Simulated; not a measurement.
**AlN$_{3}$H$_{8}$: molecular dynamics (part 3 of 3)**

AlN$_{3}$H$_{8}$; RKS PBE-D4/def2-SVP. It belongs to a series of runs on one base structure; here: dynamics from the highest image of the converged band.

Geometry of the input (Å):
```
Al -0.1022  0.1272  0.1813
H  0.7817  -1.2188  1.1342
N  0.5366  1.7989  0.2974
N  -1.8160  -0.2825  0.5266
H  0.9813  -1.3728  0.1417
N  0.7938  -0.8968  -1.1753
H  1.3404  2.1568  -0.2225
H  0.3044  2.4465  1.0532
H  -2.5887  0.3696  0.3774
H  -2.1186  -1.0353  1.1468
H  1.6372  -0.5811  -1.6686
H  0.2500  -1.5120  -1.7922
```

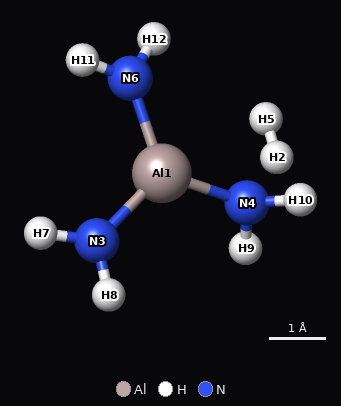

Fig. 1: The geometry at step 100 of the log (ball-and-stick view, seen on its broad side; atoms are numbered from 1 in the order of the input).

### Output, continued
```
Atom 10 at     1.699140    -0.822742    -1.389802 Å, force    -0.471036    -0.014518    -0.111548 eV/Å
Atom 11 at     0.278528    -1.706092    -1.573732 Å, force    -0.041601    -0.368129    -0.161866 eV/Å
Dipole moment:    -0.126234     0.162394    -0.032966 e Å
```

### Trajectory as extended XYZ (Å, eV, eV/Å), 17 of the 201 frames kept, from step=0 to step=200
```
12
Properties=species:S:1:pos:R:3:forces:R:3 step=0 time_fs=0.0 energy=-11183.90197 temperature=100.0
Al   -0.1022    0.1272    0.1813    0.0152  -0.0184  -0.0123
H     0.7817   -1.2188    1.1342   -0.0010  -0.0045   0.0095
N     0.5366    1.7989    0.2974    0.0069  -0.0100  -0.0116
N    -1.8160   -0.2825    0.5266   -0.0061   0.0271  -0.0069
H     0.9813   -1.3728    0.1417   -0.0032   0.0058   0.0017
N     0.7938   -0.8968   -1.1753   -0.0198   0.0149   0.0208
H     1.3404    2.1568   -0.2225   -0.0034   0.0084   0.0058
H     0.3044    2.4465    1.0532   -0.0011  -0.0023   0.0023
H    -2.5887    0.3696    0.3774   -0.0046  -0.0024  -0.0058
H    -2.1186   -1.0353    1.1468    0.0118  -0.0163   0.0089
H     1.6372   -0.5811   -1.6686    0.0051   0.0003  -0.0062
H     0.2500   -1.5120   -1.7922    0.0001  -0.0027  -0.0062
12
Properties=species:S:1:pos:R:3:forces:R:3 step=12 time_fs=6.0 energy=-11183.84189 temperature=54.2
Al   -0.0970    0.1168    0.1807   -0.0512   0.3493  -0.1169
H     0.7953   -1.2865    1.1734   -0.1429   0.0882  -0.3184
N     0.5212    1.8087    0.2941   -0.4261   0.3690   1.0747
N    -1.8134   -0.2753    0.5212    0.0444  -0.4851   0.3489
H     0.9316   -1.3994    0.1779    0.2955  -0.0977   0.3058
N     0.7915   -0.8925   -1.1809    0.3560   0.4174   0.0896
H     1.3346    2.1292   -0.2105    0.5367   0.1521  -0.3982
H     0.3898    2.4703    1.0981   -0.0462  -0.7937  -0.7405
H    -2.6044    0.3366    0.3517   -0.1641   0.3327  -0.1454
H    -2.1011   -0.9602    1.2288    0.1154   0.0038  -0.1191
H     1.6577   -0.5390   -1.6413   -0.5741  -0.3790   0.1847
H     0.2577   -1.5160   -1.7941    0.0568   0.0428  -0.1654
12
Properties=species:S:1:pos:R:3:forces:R:3 step=25 time_fs=12.5 energy=-11183.87037 temperature=76.2
Al   -0.0919    0.1102    0.1771   -0.0042   0.3589  -0.8684
H     0.7661   -1.3357    1.1527   -0.0101  -0.0324   0.6641
N     0.5076    1.8188    0.2953    0.8402  -0.8695  -1.1350
N    -1.8133   -0.2742    0.5218   -0.1234  -0.0329   0.1397
H     0.9667   -1.4568    0.3112   -0.0381   0.0080   0.0019
N     0.7868   -0.8820   -1.1811   -0.6441   0.0206   0.2355
H     1.3616    2.0930   -0.2369   -0.5882  -0.1296   0.4163
H     0.4289    2.4054    1.1033   -0.1501   0.5880   0.7917
H    -2.6019    0.3520    0.2966    0.3748  -0.2131   0.1680
H    -2.0626   -0.8943    1.2956   -0.1941  -0.0226  -0.0470
H     1.6319   -0.5591   -1.6272    0.6487   0.2684  -0.3754
H     0.2876   -1.4933   -1.8354   -0.1113   0.0562   0.0088
12
Properties=species:S:1:pos:R:3:forces:R:3 step=38 time_fs=19.0 energy=-11184.00136 temperature=177.1
Al   -0.0874    0.1088    0.1615   -0.1195   0.1829  -1.0997
H     0.7408   -1.3960    1.3068    0.2153  -0.0726  -0.0529
N     0.5020    1.8148    0.2930    0.3810  -0.6024  -0.2530
N    -1.8100   -0.2802    0.5290    0.2830  -0.1116   0.0942
H     0.9856   -1.5090    0.4944   -0.3002   0.0726   0.5136
N     0.7789   -0.8659   -1.1815   -0.0347   0.1005  -0.2010
H     1.3566    2.0711   -0.2229   -0.1822   0.0686   0.2142
H     0.4330    2.3673    1.1425   -0.0323   0.2698   0.2260
H    -2.5569    0.3724    0.2712    0.0844  -0.0322   0.1342
H    -2.0869   -0.8366    1.3370   -0.2064  -0.0884   0.0406
H     1.6424   -0.5598   -1.6436    0.0267   0.1226   0.1175
H     0.2821   -1.4453   -1.8725   -0.1150   0.0902   0.2662
12
Properties=species:S:1:pos:R:3:forces:R:3 step=50 time_fs=25.0 energy=-11184.13456 temperature=280.6
Al   -0.0848    0.1100    0.1326   -0.2807   0.0257  -0.9839
H     0.7629   -1.4668    1.5258   -0.0899   0.0882   0.4570
N     0.5022    1.7994    0.2932   -0.3842   0.3936   1.6403
N    -1.7998   -0.2913    0.5411    0.2383  -0.3848   0.4314
H     0.9320   -1.5485    0.7636    0.1227  -0.1786  -0.1753
N     0.7716   -0.8461   -1.1842    0.3946   0.5071   0.1188
H     1.3462    2.0890   -0.1756    0.6433   0.2361  -0.3992
H     0.4276    2.3656    1.1782   -0.0480  -0.5988  -0.9650
H    -2.5025    0.3971    0.2849   -0.1891   0.3159  -0.1145
H    -2.1642   -0.7948    1.3575    0.1830  -0.0512  -0.1558
H     1.6563   -0.5257   -1.6260   -0.5928  -0.2438   0.2363
H     0.2254   -1.3918   -1.8519    0.0028  -0.1095  -0.0903
12
Properties=species:S:1:pos:R:3:forces:R:3 step=62 time_fs=31.0 energy=-11184.20420 temperature=334.4
Al   -0.0858    0.1119    0.0916   -0.5501   0.1712  -0.2166
H     0.7754   -1.5199    1.8123   -0.0955   0.1003   0.3180
N     0.5071    1.7856    0.3080    1.0440  -0.1836  -0.8837
N    -1.7871   -0.3051    0.5589   -0.1634   0.5234  -0.1826
H     0.8957   -1.6319    1.0598    0.1387  -0.1417  -0.2668
N     0.7625   -0.8199   -1.1820   -0.8234  -0.3279   0.4513
H     1.3738    2.1252   -0.1612   -0.6236  -0.2792   0.2504
H     0.3866    2.3278    1.1386   -0.2586   0.6303   0.9407
H    -2.4433    0.4542    0.2934    0.2351  -0.3480   0.1567
H    -2.2026   -0.7867    1.3573    0.1867  -0.1332   0.0099
H     1.6221   -0.5179   -1.6003    0.7283   0.1364  -0.4784
H     0.1850   -1.3571   -1.8313    0.1817  -0.1479  -0.0991
12
Properties=species:S:1:pos:R:3:forces:R:3 step=75 time_fs=37.5 energy=-11184.22700 temperature=351.6
Al   -0.0952    0.1171    0.0451   -0.7905   0.6775   0.7155
H     0.7724   -1.5542    2.1369    0.0443  -0.0936  -0.4570
N     0.5234    1.7733    0.3281    0.2160  -0.0758  -0.0067
N    -1.7716   -0.3127    0.5758    0.4012   0.3773  -0.4184
H     0.8881   -1.7591    1.3848   -0.0255   0.1052   0.3913
N     0.7483   -0.7966   -1.1781    0.4156  -0.8979  -1.1827
H     1.3563    2.1438   -0.1453   -0.1765   0.0091   0.1478
H     0.3005    2.3298    1.1513    0.0346   0.1671   0.0957
H    -2.3788    0.4775    0.3330   -0.2946  -0.0847   0.1846
H    -2.1729   -0.8246    1.3548    0.0223  -0.1450   0.1387
H     1.6286   -0.5319   -1.6304   -0.0553  -0.0364   0.1350
H     0.2068   -1.3732   -1.8382    0.2084  -0.0027   0.2561
12
Properties=species:S:1:pos:R:3:forces:R:3 step=88 time_fs=44.0 energy=-11184.24034 temperature=362.7
Al   -0.1154    0.1318    0.0077   -0.2485   0.7378   0.5277
H     0.7624   -1.5809    2.4326    0.0965  -0.2419  -0.6013
N     0.5422    1.7601    0.3540   -1.0622   0.3359   1.4480
N    -1.7496   -0.3115    0.5854   -0.1383  -0.0984   0.1318
H     0.8955   -1.8911    1.7169   -0.0920   0.2594   0.5300
N     0.7451   -0.7940   -1.1991    1.0998  -0.4516  -0.9780
H     1.3257    2.1844   -0.1068    0.6702   0.4041  -0.3771
H     0.2259    2.3639    1.1560    0.4160  -0.6868  -0.9288
H    -2.4071    0.4547    0.4419   -0.3246   0.1336   0.0604
H    -2.1005   -0.8900    1.3531    0.2061  -0.0250  -0.1550
H     1.6556   -0.5516   -1.6346   -0.5606  -0.1374   0.3818
H     0.2614   -1.4468   -1.8134   -0.0625  -0.2296  -0.0394
12
Properties=species:S:1:pos:R:3:forces:R:3 step=100 time_fs=50.0 energy=-11184.31343 temperature=418.7
Al   -0.1371    0.1547   -0.0206    0.5450   0.2471  -0.3590
H     0.7533   -1.6130    2.6746   -0.0278   0.0502   0.0512
N     0.5547    1.7504    0.3872    0.7606   0.0251  -0.7609
N    -1.7356   -0.3061    0.5942   -0.9922   0.1206   0.3776
H     0.9041   -1.9998    2.0300    0.0226  -0.0323  -0.1090
N     0.7543   -0.8081   -1.2382   -0.7925  -0.1109   0.5154
H     1.3289    2.2472   -0.0875   -0.3841  -0.3916   0.1518
H     0.1989    2.3567    1.1025   -0.3654   0.4494   0.6977
H    -2.4860    0.4071    0.5814    0.3334  -0.2928   0.0039
H    -1.9778   -0.9805    1.3268    0.1504  -0.0280  -0.1844
H     1.6645   -0.5743   -1.5941    0.6646   0.0542  -0.3074
H     0.3173   -1.5581   -1.7719    0.0853  -0.0910  -0.0768
12
Properties=species:S:1:pos:R:3:forces:R:3 step=112 time_fs=56.0 energy=-11184.32244 temperature=425.5
Al   -0.1529    0.1809   -0.0527    0.5806  -0.1887  -0.6845
H     0.7421   -1.6481    2.9068   -0.1686   0.4170   0.4966
N     0.5714    1.7456    0.4185    0.2077   0.2144  -0.2313
N    -1.7380   -0.3016    0.6104    0.0441  -0.2119   0.0299
H     0.9131   -2.0994    2.3328    0.1565  -0.3984  -0.5448
N     0.7572   -0.8240   -1.2725   -0.3109   0.0150   0.2954
H     1.3103    2.2596   -0.0777   -0.1679  -0.1626   0.1193
H     0.1433    2.3596    1.1117   -0.0043   0.0265   0.0864
H    -2.5311    0.3267    0.7261   -0.0760   0.0643   0.0721
H    -1.8169   -1.0886    1.2537   -0.1718  -0.1217   0.0286
H     1.7159   -0.6194   -1.5812   -0.2304  -0.0995   0.0960
H     0.4115   -1.6804   -1.7349    0.1409   0.4456   0.2362
12
Properties=species:S:1:pos:R:3:forces:R:3 step=125 time_fs=62.5 energy=-11184.23475 temperature=358.2
Al   -0.1622    0.2068   -0.0965    0.0901  -0.3382  -0.2634
H     0.7231   -1.6784    3.1550   -0.0763   0.1679   0.1249
N     0.5904    1.7436    0.4497   -1.2922   0.0158   0.9418
N    -1.7424   -0.3040    0.6320    0.8371  -0.5618  -0.1603
H     0.9251   -2.2079    2.6454    0.0620  -0.1520  -0.1640
N     0.7512   -0.8348   -1.2968    0.4524   0.6231   0.4300
H     1.2862    2.2560   -0.0575    0.6338   0.5886  -0.3545
H     0.0863    2.3609    1.1365    0.6730  -0.6332  -0.7961
H    -2.5623    0.2316    0.8994   -0.0741   0.1213   0.0805
H    -1.7019   -1.1984    1.1420   -0.3309   0.2270  -0.1185
H     1.7492   -0.6839   -1.5441   -0.6020   0.0975   0.2873
H     0.5111   -1.7524   -1.6624   -0.3730  -0.1560  -0.0076
12
Properties=species:S:1:pos:R:3:forces:R:3 step=138 time_fs=69.0 energy=-11184.22644 temperature=351.2
Al   -0.1699    0.2278   -0.1441   -0.2976  -0.2360   0.4480
H     0.6979   -1.7056    3.3877    0.1163  -0.3245  -0.2665
N     0.6019    1.7383    0.4779    0.3370  -0.2238  -0.8509
N    -1.7300   -0.3150    0.6491    0.4361  -0.3140  -0.0915
H     0.9376   -2.3131    2.9576   -0.1294   0.3362   0.2359
N     0.7421   -0.8361   -1.3072   -0.7650   0.5088   0.6428
H     1.2946    2.3067   -0.0290   -0.1528  -0.1917   0.1223
H     0.1009    2.3433    1.1147   -0.2717   0.2678   0.3875
H    -2.5459    0.1438    1.0774    0.4655   0.0930  -0.2842
H    -1.7043   -1.2805    1.0084   -0.1218   0.1438  -0.1499
H     1.7323   -0.6949   -1.4513    0.5576   0.0792  -0.0974
H     0.5022   -1.7903   -1.5627   -0.1743  -0.1387  -0.0961
12
Properties=species:S:1:pos:R:3:forces:R:3 step=150 time_fs=75.0 energy=-11184.21654 temperature=343.7
Al   -0.1806    0.2443   -0.1822   -0.3816   0.0262   1.0320
H     0.6728   -1.7370    3.5818    0.1954  -0.4994  -0.2818
N     0.6116    1.7306    0.4921    0.3801   0.1278  -0.8712
N    -1.7021   -0.3335    0.6585    0.6759   0.0438  -0.4831
H     0.9464   -2.3995    3.2554   -0.2067   0.5080   0.2566
N     0.7255   -0.8276   -1.3043   -0.2382  -0.2122   0.1397
H     1.2991    2.3369    0.0065   -0.3326  -0.4399   0.1643
H     0.0994    2.3315    1.1308   -0.2403   0.1221   0.3167
H    -2.4425    0.1290    1.1863    0.1204   0.2043  -0.0999
H    -1.7553   -1.3341    0.8503   -0.1151  -0.1931  -0.0253
H     1.7412   -0.7017   -1.3727   -0.1200  -0.2153  -0.1075
H     0.4506   -1.8088   -1.4815    0.2627   0.5278  -0.0405
12
Properties=species:S:1:pos:R:3:forces:R:3 step=162 time_fs=81.0 energy=-11184.20349 temperature=333.9
Al   -0.1958    0.2610   -0.2076   -0.0113   0.1947   1.1831
H     0.6518   -1.7874    3.7565   -0.0846   0.1716   0.0157
N     0.6196    1.7237    0.4945   -1.5395  -0.1221   0.8104
N    -1.6586   -0.3558    0.6579    0.4787  -0.3546  -0.5495
H     0.9471   -2.4641    3.5638    0.0748  -0.1649  -0.0371
N     0.7046   -0.8158   -1.2964    0.7737   0.1509  -0.1693
H     1.2877    2.3113    0.0334    0.6041   0.5849  -0.4440
H     0.0742    2.3020    1.1852    0.6679  -0.5761  -0.7300
H    -2.2945    0.1664    1.2532   -0.1902  -0.0378   0.0901
H    -1.8465   -1.3710    0.6721   -0.1425   0.5152   0.0930
H     1.7371   -0.7646   -1.3262   -0.4562   0.0323  -0.0638
H     0.4362   -1.7819   -1.4382   -0.1748  -0.3940  -0.1987
12
Properties=species:S:1:pos:R:3:forces:R:3 step=175 time_fs=87.5 energy=-11184.19068 temperature=323.7
Al   -0.2116    0.2813   -0.2190    0.7672  -0.0437   0.5500
H     0.6281   -1.8471    3.9365   -0.2824   0.5893   0.0038
N     0.6134    1.7133    0.4934    0.2343  -0.1247  -0.7807
N    -1.6023   -0.3813    0.6466   -0.7538   0.0316   0.3288
H     0.9449   -2.5263    3.8989    0.2743  -0.5839  -0.0221
N     0.6901   -0.8082   -1.2931   -0.2338  -0.1925  -0.3360
H     1.3026    2.3184    0.0286   -0.2178  -0.1563   0.1111
H     0.1229    2.2425    1.1975   -0.2252   0.4732   0.5058
H    -2.1572    0.1676    1.3158   -0.0072  -0.2708  -0.2061
H    -2.0113   -1.3120    0.5077    0.0293   0.2571   0.0706
H     1.6993   -0.8141   -1.3081    0.6269   0.1830  -0.0864
H     0.3917   -1.7692   -1.4460   -0.2117  -0.1625  -0.1388
12
Properties=species:S:1:pos:R:3:forces:R:3 step=188 time_fs=94.0 energy=-11184.13393 temperature=279.9
Al   -0.2166    0.3006   -0.2220    1.0623  -0.5767  -0.1223
H     0.6046   -1.9130    4.1057   -0.1703   0.3275  -0.0893
N     0.6020    1.7051    0.4856    0.8427   0.8791  -0.6693
N    -1.5636   -0.4080    0.6400   -1.1538   0.1271   0.7250
H     0.9393   -2.5800    4.2374    0.1636  -0.3231   0.0733
N     0.6809   -0.8093   -1.3001   -0.2995  -0.3974  -0.3406
H     1.3001    2.3232    0.0223   -0.4968  -0.5599   0.2597
H     0.1885    2.2380    1.2376   -0.2703   0.2968   0.4696
H    -2.0667    0.1177    1.3608   -0.0293   0.0439  -0.0122
H    -2.1660   -1.1785    0.3676   -0.0243  -0.2927  -0.1765
H     1.7020   -0.8099   -1.3237   -0.0142  -0.0917  -0.1520
H     0.3028   -1.7543   -1.4995    0.3900   0.5671   0.0347
12
Properties=species:S:1:pos:R:3:forces:R:3 step=200 time_fs=100.0 energy=-11184.11386 temperature=264.6
Al   -0.2078    0.3110   -0.2253    0.5705  -0.9866   0.0620
H     0.5848   -1.9833    4.2504    0.2243  -0.4225   0.1818
N     0.5954    1.7151    0.4773   -0.7602   0.7593   1.3659
N    -1.5589   -0.4355    0.6480   -0.9411  -0.2466  -0.0826
H     0.9298   -2.6185    4.5555   -0.2298   0.4261  -0.1958
N     0.6707   -0.8099   -1.3130    0.5451   0.6024  -0.1225
H     1.2794    2.2775    0.0105    0.7056   0.5470  -0.4108
H     0.2354    2.2473    1.3076    0.3306  -0.5640  -0.9077
H    -2.0098    0.0815    1.4016   -0.2507   0.0782   0.1419
H    -2.2598   -1.0600    0.2174    0.3185   0.1895   0.2412
H     1.6991   -0.8227   -1.3898   -0.4710  -0.0145  -0.1115
H     0.2785   -1.7061   -1.5737   -0.0416  -0.3681  -0.1619
```

### Results in brief

```json
{"quantity": "outcome", "value": "finished"}
{"quantity": "mean temperature over the second half", "value": "344 K"}
{"quantity": "trajectory", "value": "200 steps, 100 fs"}
{"quantity": "ensemble", "value": "nve"}
{"quantity": "temperature in the input", "value": "100.0 K"}
{"quantity": "time step", "value": "0.5 fs"}
{"quantity": "potential energy (last step)", "value": "−11184.1139 eV"}
{"quantity": "mean-field energy (last step)", "value": "−11183.9453 eV"}
{"quantity": "largest force (length of the vector) (last step)", "value": "1.738 eV/Å"}
{"quantity": "hardware", "value": "2 threads of Intel Xeon @ 2.90GHz (Ice Lake), 16 GiB of memory available, shared host"}
{"quantity": "wall time", "value": "4.1 min (CPU time 8 min)"}
{"quantity": "peak memory", "value": "0.21 GiB"}
```

So short a trajectory is not equilibrated.
